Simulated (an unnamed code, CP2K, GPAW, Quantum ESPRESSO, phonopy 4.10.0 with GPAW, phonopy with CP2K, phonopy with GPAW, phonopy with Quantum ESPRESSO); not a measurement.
# SrLiI3 (Pm-3m): modes at Γ in several programs, part 2 of 3

Wanted: relaxed cell and Γ modes of SrLiI3 (Pm-3m), from more than one program.

Quantum ESPRESSO 7.5; DFT LDA, plane waves, GBRV ultrasoft pseudopotentials (first level; the others are named where they enter).

So far, highest optical zone-centre mode (no LO-TO term) (cm⁻¹): step 5 (force constants by phonopy, Quantum ESPRESSO LDA (own cell)) 166.

The structure was built from a prototype and need not be the compound's stable phase.

## (7) Forces on displaced atoms, GPAW LDA (own cell)

Level of this step: DFT LDA, scalar-relativistic, plane waves, GPAW PAW setups (GPAW).

File forces.py:

```python
import os
import numpy as np
from ase.io import read, write
from gpaw import GPAW, PW, FermiDirac
from glob import glob
from ase.parallel import parprint, world

def calculator(label):
    return GPAW(mode=PW(650), xc='LDA', kpts={'size': (4, 4, 4), 'gamma': True}, occupations=FermiDirac(0.01),
                convergence={'forces': 1e-4, 'density': 1e-7}, maxiter=200, txt=label + '.txt')

forces = []
for name in sorted(glob('POSCAR-*')):
    atoms = read(name, format='vasp')
    atoms.calc = calculator(name.replace('POSCAR', 'disp'))
    forces.append(atoms.get_forces())
    parprint(name, 'energy', round(atoms.get_potential_energy(), 6), 'eV  largest force', round(float(abs(forces[-1]).max()), 5), 'eV/A', flush=True)
if world.rank == 0:
    np.save('forces.npy', np.array(forces))
```

File POSCAR:

```
Li Sr I 
 1.0000000000000000
     6.2065158999999994    0.0000000000000000    0.0000000000000000
     0.0000000000000000    6.2065158999999994    0.0000000000000000
     0.0000000000000000    0.0000000000000000    6.2065158999999994
 Li  Sr  I  
   1   1   3
Direct
  0.0000000000000000  0.0000000000000000  0.0000000000000000
  0.5000000000000000  0.5000000000000000  0.5000000000000000
  0.5000000000000000  0.5000000000000000  0.0000000000000000
  0.5000000000000000  0.0000000000000000  0.5000000000000000
  0.0000000000000000  0.5000000000000000  0.5000000000000000
```

File displace.py:

```python
import phonopy
from phonopy.interface.calculator import read_crystal_structure, write_supercells_with_displacements

cell, info = read_crystal_structure('POSCAR', interface_mode='vasp')
ph = phonopy.Phonopy(cell, supercell_matrix=[1, 1, 1], primitive_matrix='P')
ph.generate_displacements(distance=0.01)
write_supercells_with_displacements('vasp', ph.supercell, ph.supercells_with_displacements)
ph.save('phonopy_disp.yaml')
print(len(ph.supercells_with_displacements), 'displaced supercells of', len(ph.supercell), 'atoms')
```

On the command line:

```sh
> python displace.py
> mpirun -n 2 gpaw python forces.py
```

The program printed:

```text
POSCAR-001 energy -15.670625 eV  largest force 0.00574 eV/A
POSCAR-002 energy -15.670359 eV  largest force 0.05148 eV/A
POSCAR-003 energy -15.670448 eV  largest force 0.04318 eV/A
```

Numbers from this step:

* net force left over, by displaced cell: 0, 0, 0 eV/Å

The largest force components lie between 0.0057 and 0.051 eV/Å. The forces are taken at 650 eV, well under the cutoff of the relaxation, so they carry a larger basis error.

## (8) Force constants by phonopy, GPAW LDA (own cell)

File phonons.py:

```python
import numpy as np
import phonopy

ph = phonopy.load('phonopy_disp.yaml', produce_fc=False, is_nac=False)
f = np.load('forces.npy')
ph.forces = f - f.mean(axis=1, keepdims=True)
ph.produce_force_constants()
ph.symmetrize_force_constants()
ph.run_qpoints([[0, 0, 0]])
print('THz', np.round(ph.qpoints.frequencies[0], 3))
ph.set_irreps([0, 0, 0], degeneracy_tolerance=0.05)
ph.show_irreps()
```

On the command line:

```sh
> python phonons.py
```

The program printed:

```text
THz [-4.573 -4.573 -4.573 -0.791 -0.791 -0.791 -0.    -0.     0.     0.989
  0.989  0.989  4.951  4.951  4.951]

-------------------------------
  Irreducible representations
-------------------------------
q-point: [0. 0. 0.]
Point group: m-3m
Point group at q-point: m-3m

Original rotation matrices:

     1         2         3         4         5         6
 --------  --------  --------  --------  --------  --------
  1  0  0  -1  0  0   0 -1  0   0  1  0  -1  0  0   1  0  0
  0  1  0   0 -1  0   1  0  0  -1  0  0   0 -1  0   0  1  0
  0  0  1   0  0 -1   0  0  1   0  0 -1   0  0  1   0  0 -1

     7         8         9        10        11        12
 --------  --------  --------  --------  --------  --------
  0  1  0   0 -1  0   1  0  0  -1  0  0   0 -1  0   0  1  0
 -1  0  0   1  0  0   0 -1  0   0  1  0  -1  0  0   1  0  0
  0  0  1   0  0 -1   0  0 -1   0  0  1   0  0 -1   0  0  1

    13        14        15        16        17        18
 --------  --------  --------  --------  --------  --------
 -1  0  0   1  0  0   0  1  0   0 -1  0   0  0  1   0  0 -1
  0  1  0   0 -1  0   1  0  0  -1  0  0   1  0  0  -1  0  0
  0  0 -1   0  0  1   0  0 -1   0  0  1   0  1  0   0 -1  0

    19        20        21        22        23        24
 --------  --------  --------  --------  --------  --------
  0  0  1   0  0 -1   0  0  1   0  0 -1   0  0  1   0  0 -1
  0 -1  0   0  1  0  -1  0  0   1  0  0   0  1  0   0 -1  0
  1  0  0  -1  0  0   0 -1  0   0  1  0  -1  0  0   1  0  0

    25        26        27        28        29        30
 --------  --------  --------  --------  --------  --------
  0  0 -1   0  0  1   0  0 -1   0  0  1   0  0 -1   0  0  1
  1  0  0  -1  0  0   0 -1  0   0  1  0  -1  0  0   1  0  0
  0 -1  0   0  1  0  -1  0  0   1  0  0   0  1  0   0 -1  0

    31        32        33        34        35        36
 --------  --------  --------  --------  --------  --------
  0  0 -1   0  0  1   0  1  0   0 -1  0   1  0  0  -1  0  0
[...]
37        38        39        40        41        42
 --------  --------  --------  --------  --------  --------
[...]
43        44        45        46        47        48
 --------  --------  --------  --------  --------  --------
[...]
Transformation matrix:

 1.000  0.000  0.000
 0.000  1.000  0.000
 0.000  0.000  1.000

Rotation matrices after transformation matrix:

     E         i        C4        S4       C4^2       sgh
 --------  --------  --------  --------  --------  --------
[...]
C4        S4       C4^2       sgh       C2        sgd
 --------  --------  --------  --------  --------  --------
[...]
C4^2       sgh       C2        sgd       C3        S6
 --------  --------  --------  --------  --------  --------
[...]
C2        sgd       C3        S6        C4        S4
 --------  --------  --------  --------  --------  --------
[...]
C3        S6        C2        sgd       C3        S6
 --------  --------  --------  --------  --------  --------
[...]
C4        S4        C3        S6        C4        S4
 --------  --------  --------  --------  --------  --------
[...]
0  1  0   0 -1  0   0  0  1   0  0 -1   0  0  1   0  0 -1
  1  0  0  -1  0  0   1  0  0  -1  0  0   0 -1  0   0  1  0

    C3        S6        C2        sgd       C3        S6
 --------  --------  --------  --------  --------  --------
  0 -1  0   0  1  0  -1  0  0   1  0  0   0 -1  0   0  1  0
  0  0  1   0  0 -1   0  0  1   0  0 -1   0  0 -1   0  0  1
 -1  0  0   1  0  0   0  1  0   0 -1  0   1  0  0  -1  0  0

    C2        sgd       C3        S6        C4        S4
 --------  --------  --------  --------  --------  --------
 -1  0  0   1  0  0   0  1  0   0 -1  0   1  0  0  -1  0  0
  0  0 -1   0  0  1   0  0 -1   0  0  1   0  0 -1   0  0  1
  0 -1  0   0  1  0  -1  0  0   1  0  0   0  1  0   0 -1  0

Character table:

  1 (  -4.573): T1u
    ( 3,   0.0) ( 3, 180.0) ( 1,   0.0) ( 1, 180.0) ( 1, 180.0) ( 1,   0.0)
    ( 1,   0.0) ( 1, 180.0) ( 1, 180.0) ( 1,   0.0) ( 1, 180.0) ( 1,   0.0)
    ( 1, 180.0) ( 1,   0.0) ( 1, 180.0) ( 1,   0.0) ( 0,   0.0) ( 0,   0.0)
    ( 1, 180.0) ( 1,   0.0) ( 0,   0.0) ( 0,   0.0) ( 1,   0.0) ( 1, 180.0)
    ( 0,   0.0) ( 0,   0.0) ( 1, 180.0) ( 1,   0.0) ( 0,   0.0) ( 0,   0.0)
    ( 1,   0.0) ( 1, 180.0) ( 0,   0.0) ( 0,   0.0) ( 1,   0.0) ( 1, 180.0)
    ( 0,   0.0) ( 0,   0.0) ( 1, 180.0) ( 1,   0.0) ( 0,   0.0) ( 0,   0.0)
    ( 1, 180.0) ( 1,   0.0) ( 0,   0.0) ( 0,   0.0) ( 1,   0.0) ( 1, 180.0)

  4 (  -0.791): T2u
    ( 3,   0.0) ( 3, 180.0) ( 1, 180.0) ( 1,   0.0) ( 1, 180.0) ( 1,   0.0)
    ( 1, 180.0) ( 1,   0.0) ( 1, 180.0) ( 1,   0.0) ( 1,   0.0) ( 1, 180.0)
    ( 1, 180.0) ( 1,   0.0) ( 1,   0.0) ( 1, 180.0) ( 0,   0.0) ( 0,   0.0)
    ( 1,   0.0) ( 1, 180.0) ( 0,   0.0) ( 0,   0.0) ( 1, 180.0) ( 1,   0.0)
    ( 0,   0.0) ( 0,   0.0) ( 1,   0.0) ( 1, 180.0) ( 0,   0.0) ( 0,   0.0)
    ( 1, 180.0) ( 1,   0.0) ( 0,   0.0) ( 0,   0.0) ( 1, 180.0) ( 1,   0.0)
    ( 0,   0.0) ( 0,   0.0) ( 1,   0.0) ( 1, 180.0) ( 0,   0.0) ( 0,   0.0)
    ( 1,   0.0) ( 1, 180.0) ( 0,   0.0) ( 0,   0.0) ( 1, 180.0) ( 1,   0.0)

  7 (   0.000): T1u
[...]
10 (   0.989): T1u
[...]
13 (   4.951): T1u
    ( 3,   0.0) ( 3, 180.0) ( 1,   0.0) ( 1, 180.0) ( 1, 180.0) ( 1,   0.0)
    ( 1,   0.0) ( 1, 180.0) ( 1, 180.0) ( 1,   0.0) ( 1, 180.0) ( 1,   0.0)
    ( 1, 180.0) ( 1,   0.0) ( 1, 180.0) ( 1,   0.0) ( 0,   0.0) ( 0,   0.0)
    ( 1, 180.0) ( 1,   0.0) ( 0,   0.0) ( 0,   0.0) ( 1,   0.0) ( 1, 180.0)
    ( 0,   0.0) ( 0,   0.0) ( 1, 180.0) ( 1,   0.0) ( 0,   0.0) ( 0,   0.0)
    ( 1,   0.0) ( 1, 180.0) ( 0,   0.0) ( 0,   0.0) ( 1,   0.0) ( 1, 180.0)
    ( 0,   0.0) ( 0,   0.0) ( 1, 180.0) ( 1,   0.0) ( 0,   0.0) ( 0,   0.0)
    ( 1, 180.0) ( 1,   0.0) ( 0,   0.0) ( 0,   0.0) ( 1,   0.0) ( 1, 180.0)
```

Numbers from this step:

```
highest optical zone-centre mode (no LO-TO term) : 165.2 cm⁻¹
lowest optical zone-centre mode                  : -152.6 cm⁻¹
```

No LO-TO term; unit eigenvectors of the mass-weighted matrix. Modes at Γ, with each element's share of the kinetic energy (negative means imaginary):

```
mode  frequency (cm⁻¹)  symmetry  Li %  Sr %  I %
   1            -152.6       T1u    97     0    3
   2            -152.6       T1u    97     0    3
   3            -152.6       T1u    97     0    3
   4             -26.4       T2u     0     0  100
   5             -26.4       T2u     0     0  100
   6             -26.4       T2u     0     0  100
   7               0.0       T1u     1    18   80
   8               0.0       T1u     1    18   80
   9               0.0       T1u     1    18   80
  10              33.0       T1u     2    29   69
  11              33.0       T1u     2    29   69
  12              33.0       T1u     2    29   69
  13             165.2       T1u     0    53   47
  14             165.2       T1u     0    53   47
  15             165.2       T1u     0    53   47
```

The highest optical mode goes from 165.7 cm⁻¹ in the first level to 165.2 cm⁻¹, in a cell 0.6 % larger.

## (9) Side by side: Quantum ESPRESSO LDA GBRV ultrasoft 45 (own cell) and GPAW LDA 650 (own cell)

Modes are matched by rank at each shared wavevector, so modes of unlike symmetry can be paired where their order differs.

Worked out from the results:

* root-mean-square difference: 0.38 cm⁻¹
* largest difference: 0.53 cm⁻¹

Mode numbers are those of the first run; the acoustic modes at Γ are left out. Frequencies side by side, by row:

| q (reciprocal lattice) | mode | Quantum ESPRESSO LDA GBRV ultrasoft 45 (own cell) (cm⁻¹) | GPAW LDA 650 (own cell) (cm⁻¹) |
| --- | --- | --- | --- |
| 0 0 0 | 1 | -152.3 | -152.6 |
| 0 0 0 | 2 | -152.3 | -152.6 |
| 0 0 0 | 3 | -152.3 | -152.6 |
| 0 0 0 | 4 | -26.29 | -26.39 |
| 0 0 0 | 5 | -26.29 | -26.39 |
| 0 0 0 | 6 | -26.29 | -26.39 |
| 0 0 0 | 10 | 33.45 | 33.01 |
| 0 0 0 | 11 | 33.45 | 33.01 |
| 0 0 0 | 12 | 33.45 | 33.01 |
| 0 0 0 | 13 | 165.7 | 165.2 |
| 0 0 0 | 14 | 165.7 | 165.2 |
| 0 0 0 | 15 | 165.7 | 165.2 |

The largest difference on the solved modes is 0.53 cm⁻¹, 0.32 % of the first level's highest frequency.

## (10) Forces on displaced atoms, GPAW LDA dzp

Atomic orbitals (dzp) on a grid make a smaller and less complete basis than plane waves.

This step: DFT LDA, scalar-relativistic, numerical atomic orbitals (dzp), GPAW PAW setups (GPAW 26.7.0).

forces.py, as its differences from that of step 7:

```diff
@@ -3,3 +3,3 @@
 from ase.io import read, write
-from gpaw import GPAW, PW, FermiDirac
+from gpaw import GPAW, FermiDirac
 from glob import glob
@@ -8,4 +8,4 @@
 def calculator(label):
-    return GPAW(mode=PW(650), xc='LDA', kpts={'size': (4, 4, 4), 'gamma': True}, occupations=FermiDirac(0.01),
-                convergence={'forces': 1e-4, 'density': 1e-7}, maxiter=200, txt=label + '.txt')
+    return GPAW(mode='lcao', basis='dzp', h=0.14, xc='LDA', kpts={'size': (4, 4, 4), 'gamma': True},
+                occupations=FermiDirac(0.01), convergence={'density': 1e-7}, maxiter=200, txt=label + '.txt')
```

File POSCAR:

```
Li Sr I 
 1.0000000000000000
     6.1945174999999990    0.0000000000000000    0.0000000000000000
     0.0000000000000000    6.1945174999999990    0.0000000000000000
     0.0000000000000000    0.0000000000000000    6.1945174999999990
 Li  Sr  I  
   1   1   3
Direct
  0.0000000000000000  0.0000000000000000  0.0000000000000000
  0.5000000000000000  0.5000000000000000  0.5000000000000000
  0.5000000000000000  0.5000000000000000  0.0000000000000000
  0.5000000000000000  0.0000000000000000  0.5000000000000000
  0.0000000000000000  0.5000000000000000  0.5000000000000000
```

displace.py is that of step 7.

On the command line:

```sh
> python displace.py
> mpirun -n 2 gpaw python forces.py
```

The program printed:

```text
POSCAR-001 energy -14.936416 eV  largest force 0.00644 eV/A
POSCAR-002 energy -14.936147 eV  largest force 0.05617 eV/A
POSCAR-003 energy -14.936297 eV  largest force 0.03972 eV/A
```

Numbers from this step:

| Quantity | Value |
| --- | --- |
| net force left over, by displaced cell | 7.00e-4, 0.00345, 0.00876 eV/Å |

The largest force components lie between 0.0064 and 0.056 eV/Å. The forces don't sum to zero: up to 0.0088 eV/Å is left over, a ripple of the grid that the frequencies inherit.

## (11) Force constants by phonopy, GPAW LDA dzp

phonons.py is that of step 8.

On the command line:

```sh
> python phonons.py
```

The program printed:

```text
THz [-5.336 -5.336 -5.336 -1.764 -1.764 -1.764 -1.038 -1.038 -1.038 -0.
 -0.     0.     4.99   4.99   4.99 ]

-------------------------------
  Irreducible representations
-------------------------------
q-point: [0. 0. 0.]
Point group: m-3m
Point group at q-point: m-3m

Original rotation matrices:

     1         2         3         4         5         6
 --------  --------  --------  --------  --------  --------
  1  0  0  -1  0  0   0 -1  0   0  1  0  -1  0  0   1  0  0
  0  1  0   0 -1  0   1  0  0  -1  0  0   0 -1  0   0  1  0
  0  0  1   0  0 -1   0  0  1   0  0 -1   0  0  1   0  0 -1

     7         8         9        10        11        12
 --------  --------  --------  --------  --------  --------
[...]
13        14        15        16        17        18
 --------  --------  --------  --------  --------  --------
[...]
37        38        39        40        41        42
[...]
43        44        45        46        47        48
[...]
Transformation matrix:

 1.000  0.000  0.000
 0.000  1.000  0.000
[...]
C2        sgd       C3        S6        C4        S4
[...]
C3        S6        C2        sgd       C3        S6
[...]
C4        S4        C3        S6        C4        S4
[...]
C3        S6        C2        sgd       C3        S6
 --------  --------  --------  --------  --------  --------
[...]
C2        sgd       C3        S6        C4        S4
 --------  --------  --------  --------  --------  --------
[...]
0  0 -1   0  0  1   0  0 -1   0  0  1   0  0 -1   0  0  1
  0 -1  0   0  1  0  -1  0  0   1  0  0   0  1  0   0 -1  0

Character table:

  1 (  -5.336): T1u
    ( 3,   0.0) ( 3, 180.0) ( 1,   0.0) ( 1, 180.0) ( 1, 180.0) ( 1,   0.0)
    ( 1,   0.0) ( 1, 180.0) ( 1, 180.0) ( 1,   0.0) ( 1, 180.0) ( 1,   0.0)
    ( 1, 180.0) ( 1,   0.0) ( 1, 180.0) ( 1,   0.0) ( 0,   0.0) ( 0,   0.0)
[...]
4 (  -1.764): T2u
[...]
7 (  -1.038): T1u
[...]
10 (  -0.000): T1u
[...]
13 (   4.990): T1u
[...]
( 0,   0.0) ( 0,   0.0) ( 1, 180.0) ( 1,   0.0) ( 0,   0.0) ( 0,   0.0)
    ( 1, 180.0) ( 1,   0.0) ( 0,   0.0) ( 0,   0.0) ( 1,   0.0) ( 1, 180.0)
```

Worked out from the results:

```
highest optical zone-centre mode (no LO-TO term) : 166.4 cm⁻¹
lowest optical zone-centre mode                  : -178 cm⁻¹
```

No LO-TO term; unit eigenvectors of the mass-weighted matrix. The modes at Γ (shares of kinetic energy by element, %) (negative means imaginary):

| mode | frequency (cm⁻¹) | symmetry | Li % | Sr % | I % |
| --- | --- | --- | --- | --- | --- |
| 1 | -178.0 | T1u | 97 | 0 | 3 |
| 2 | -178.0 | T1u | 97 | 0 | 3 |
| 3 | -178.0 | T1u | 97 | 0 | 3 |
| 4 | -58.8 | T2u | 0 | 0 | 100 |
| 5 | -58.8 | T2u | 0 | 0 | 100 |
| 6 | -58.8 | T2u | 0 | 0 | 100 |
| 7 | -34.6 | T1u | 2 | 27 | 71 |
| 8 | -34.6 | T1u | 2 | 27 | 71 |
| 9 | -34.6 | T1u | 2 | 27 | 71 |
| 10 | 0.0 | T1u | 1 | 18 | 80 |
| 11 | 0.0 | T1u | 1 | 18 | 80 |
| 12 | 0.0 | T1u | 1 | 18 | 80 |
| 13 | 166.4 | T1u | 0 | 54 | 46 |
| 14 | 166.4 | T1u | 0 | 54 | 46 |
| 15 | 166.4 | T1u | 0 | 54 | 46 |

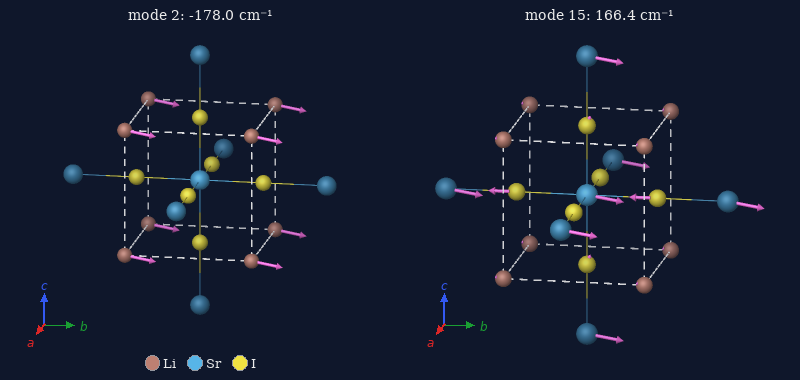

Displacement patterns of modes 2 and 15 at Γ; arrows are exaggerated. Some periodic images of atoms are drawn too.

The highest optical mode goes from 165.7 cm⁻¹ in the first level to 166.4 cm⁻¹ in the same cell.

## (12) The two compared: Quantum ESPRESSO LDA GBRV ultrasoft 45 (own cell) and GPAW LDA dzp

Worked out from the results:

| Quantity | Value |
| --- | --- |
| root-mean-square difference | 39.86 cm⁻¹ |
| largest difference | 68.07 cm⁻¹ |

Optical modes, paired by symmetry label. Frequencies side by side, by row:

| q (reciprocal lattice) | mode | Quantum ESPRESSO LDA GBRV ultrasoft 45 (own cell) (cm⁻¹) | GPAW LDA dzp (cm⁻¹) |
| --- | --- | --- | --- |
| 0 0 0 | 1 | -152.3 | -178 |
| 0 0 0 | 2 | -152.3 | -178 |
| 0 0 0 | 3 | -152.3 | -178 |
| 0 0 0 | 4 | -26.29 | -58.83 |
| 0 0 0 | 5 | -26.29 | -58.83 |
| 0 0 0 | 6 | -26.29 | -58.83 |
| 0 0 0 | 10 | 33.45 | -34.62 |
| 0 0 0 | 11 | 33.45 | -34.62 |
| 0 0 0 | 12 | 33.45 | -34.62 |
| 0 0 0 | 13 | 165.7 | 166.4 |
| 0 0 0 | 14 | 165.7 | 166.4 |
| 0 0 0 | 15 | 165.7 | 166.4 |

The largest difference on the solved modes is 68.1 cm⁻¹, 41 % of the first level's highest frequency, on a mode that goes from 33 to 35i cm⁻¹.

## (13) Forces on displaced atoms, CP2K GFN1-xTB

Extended tight binding keeps a minimal basis and fitted matrix elements, to save cost against DFT; its parameters were fitted to molecules.

This step: GFN1-xTB tight binding, periodic (CP2K 2026.2).

File forces.py:

```python
import os
import numpy as np
from ase.io import read, write
from ase.calculators.cp2k import CP2K
from glob import glob

INP = '''&FORCE_EVAL
 &DFT
  &QS
   METHOD xTB
   EPS_DEFAULT 1E-12
   &XTB
    GFN_TYPE 1
    DO_EWALD T
    CHECK_ATOMIC_CHARGES F
   &END
  &END
  &POISSON
   &EWALD
    EWALD_TYPE SPME
    ALPHA 1.0
    GMAX 75
   &END
  &END
  &KPOINTS
   SCHEME MONKHORST-PACK 4 4 4
   GAMMA_CENTERED T
  &END
  &SCF
   EPS_SCF 1E-6
   SCF_GUESS ATOMIC
   ADDED_MOS 10
   &DIAGONALIZATION
   &END
   &MIXING
    METHOD BROYDEN_MIXING
    ALPHA 0.2
    NBUFFER 10
   &END
   &SMEAR
    METHOD FERMI_DIRAC
    ELECTRONIC_TEMPERATURE 300
   &END
  &END
 &END
&END'''

def calculator(label):
    return CP2K(command='mpirun -n 2 cp2k.psmp -s', label=label, xc=None, basis_set=None, basis_set_file=None, potential_file=None,
                pseudo_potential=None, cutoff=None, max_scf=200, poisson_solver=None, stress_tensor=False, print_level='MEDIUM', inp=INP)

forces = []
for name in sorted(glob('POSCAR-*')):
    atoms = read(name, format='vasp')
    atoms.calc = calculator(name.replace('POSCAR', 'disp'))
    forces.append(atoms.get_forces())
    print(name, 'energy', round(atoms.get_potential_energy(), 6), 'eV  largest force', round(float(abs(forces[-1]).max()), 5), 'eV/A', flush=True)
    atoms.calc.close()
np.save('forces.npy', np.array(forces))
```

POSCAR is that of step 10.

displace.py, as its differences from that of step 10:

```diff
@@ -5,3 +5,3 @@
 ph = phonopy.Phonopy(cell, supercell_matrix=[1, 1, 1], primitive_matrix='P')
-ph.generate_displacements(distance=0.01)
+ph.generate_displacements(distance=0.03)
 write_supercells_with_displacements('vasp', ph.supercell, ph.supercells_with_displacements)
```

On the command line:

```sh
> python displace.py
> python forces.py
```

The program printed:

```text
POSCAR-001 energy -354.391976 eV  largest force 0.01412 eV/A
POSCAR-002 energy -354.389224 eV  largest force 0.20496 eV/A
POSCAR-003 energy -354.389775 eV  largest force 0.18783 eV/A
```

Numbers from this step:

| Property | Result |
| --- | --- |
| net force left over, by displaced cell | 0, 0, 0 eV/Å |

The largest force components lie between 0.014 and 0.20 eV/Å.

(Part 2 of 3 ends here.)

[Host names and launcher messages were left out of these logs when they were recorded.]

[Logs are printed without paths, hosts, clocks, repeated set-up lines and the standing remarks that a program may print on its own settings, such as how far it seeks lower states.]

[Hosts, paths, dates, database ids (printed as entryN), source tags and the programs' standing remarks are cut or masked in the printed files.]
